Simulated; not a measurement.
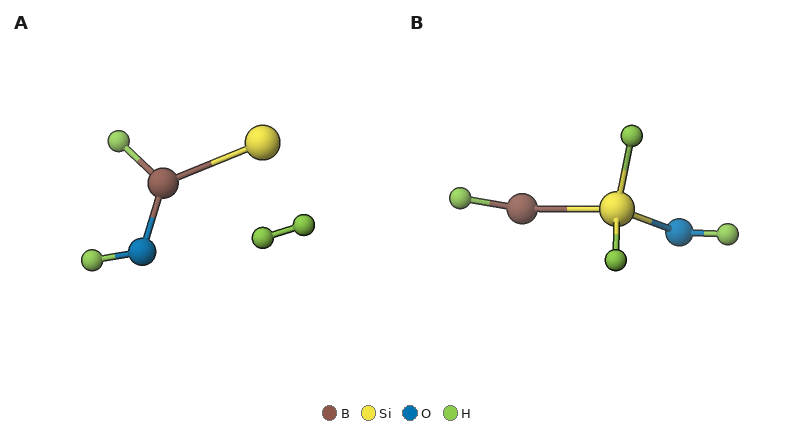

2 stationary structures of one formula. The species is neutral and a spin doublet. Geometries: PBE0-D4/def2-TZVP. Electronic energies: UHF-CCSD(T) (frozen core)/def2-TZVPP, without zero-point energy. No frequency run is at hand to confirm each as a minimum. Each is one conformer, not always the lowest.

### Which structure is the most stable?

B is lowest (Cs); A lies 0.428 eV above it (Cs).

Time and hardware: of two timed runs behind this (CCSD(T)/def2-TZVPP), the shorter took 63 s of wall time and the longer 71 s, on 2 threads of Arm Neoverse V1. Shared hosts; development build.
